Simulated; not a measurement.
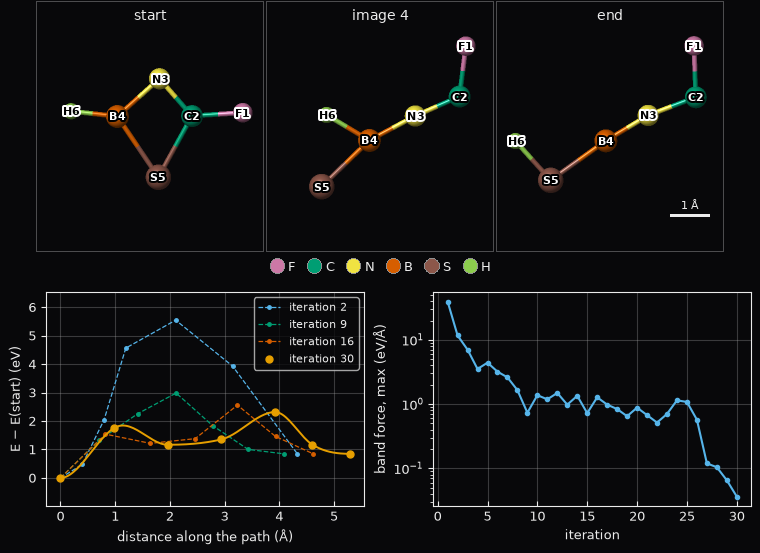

A search for the minimum-energy path of CHBFNS by the nudged elastic band. Images are numbered from 0 (start) to 6 (end). The plot follows the band through its iterations. The picture is a ball-and-stick view, seen at a tilt.

Method: RKS B3LYP/def2-SVP.

Input
```yaml
crystal:
  periodic: [false, false, false]
  atoms:
    - { symbol: F, position_ang: [0.99293, -1.965361, -0.333449] }
    - { symbol: C, position_ang: [0.407389, -0.814082, -0.13797] }
    - { symbol: "N", position_ang: [-0.634279, -0.596367, 0.563008] }
    - { symbol: B, position_ang: [-0.531444, 0.820831, 0.215744] }
    - { symbol: S, position_ang: [1.01437, 0.728553, -0.868862] }
    - { symbol: H, position_ang: [-1.206966, 1.762426, 0.515428] }
basis:
  gaussian: { orbitals: def2-SVP }
hamiltonian:
  xc: b3lyp
neb:
  order_check: false
  images: 5
  f_tol: 0.05
  max_iterations: 45
  final_atoms:
    - { symbol: F, position_ang: [0.16897876, -2.72233682, 0.38802903] }
    - { symbol: C, position_ang: [0.91967165, -1.8557132, -0.2949637] }
    - { symbol: "N", position_ang: [0.41715478, -0.64882167, -0.16917241] }
    - { symbol: B, position_ang: [0.09984538, 0.58470191, -0.18190659] }
    - { symbol: S, position_ang: [-0.22711392, 2.3028302, -0.28438432] }
    - { symbol: H, position_ang: [-1.33653665, 2.27533957, 0.49629698] }
  initial_path:
    images:
      - { positions_ang: [[0.99293, -1.965361, -0.333449], [0.407389, -0.814082, -0.13797], [-0.634279, -0.596367, 0.563008], [-0.531444, 0.820831, 0.215744], [1.01437, 0.728553, -0.868862], [-1.206966, 1.762426, 0.515428]] }
      - { positions_ang: [[1.0965501, -1.95580267, -0.39845645], [0.40934948, -0.84389649, -0.14052215], [-0.64900402, -0.68578217, 0.58355133], [-0.66488451, 0.76340943, 0.32007069], [0.82035514, 0.76760262, -0.74123144], [-0.97036619, 1.89046927, 0.33048702]] }
      - { positions_ang: [[1.20017021, -1.94624433, -0.46346391], [0.41130995, -0.87371097, -0.14307431], [-0.66372903, -0.77519734, 0.60409467], [-0.79832502, 0.70598786, 0.42439738], [0.62634027, 0.80665223, -0.61360088], [-0.73376637, 2.01851254, 0.14554605]] }
      - { positions_ang: [[1.30379031, -1.936686, -0.52847136], [0.41327043, -0.90352546, -0.14562646], [-0.67845405, -0.86461251, 0.624638], [-0.93176553, 0.64856629, 0.52872407], [0.43232541, 0.84570185, -0.48597032], [-0.49716656, 2.14655582, -0.03939493]] }
      - { positions_ang: [[0.92551979, -2.19856961, -0.22297123], [0.58207083, -1.22092137, -0.19540554], [-0.31325111, -0.79268223, 0.36003453], [-0.58789523, 0.62727817, 0.29184718], [0.2125123, 1.3314113, -0.41877499], [-0.77695659, 2.18948373, 0.13916904]] }
      - { positions_ang: [[0.54724928, -2.46045321, 0.0825289], [0.75087124, -1.53831728, -0.24518462], [0.05195184, -0.72075195, 0.09543106], [-0.24402493, 0.60599004, 0.05497029], [-0.00730081, 1.81712075, -0.35157965], [-1.05674662, 2.23241165, 0.31773301]] }
      - { positions_ang: [[0.16897876, -2.72233682, 0.38802903], [0.91967165, -1.8557132, -0.2949637], [0.41715478, -0.64882167, -0.16917241], [0.09984538, 0.58470191, -0.18190659], [-0.22711392, 2.3028302, -0.28438432], [-1.33653665, 2.27533957, 0.49629698]] }
```

Launched with:
```bash
dft run input.yaml --threads 1 --pin off --max-ram 2048MiB --backend cpu --events-out ev --progress --plain --runs-dir out
```

**Did the band converge, and can the barrier be trusted?**

The run is converged, with reservations. The band converged in 30 iterations. The largest component of the band force went from 40 to 0.036 eV/Å. The climbing image converged on the top of the path. Its curvatures weren't checked. The first iteration put the highest image at 14.73 eV. Forward barrier 2.31 eV, backward barrier 1.47 eV, with image 4 at the top; the reaction energy is +0.85 eV. The profile has 2 maxima (images 1, 4) with a dip at image 2 (+1.17 eV), so the process runs in steps.

The run took of the order of 13 core-minutes on a shared host.
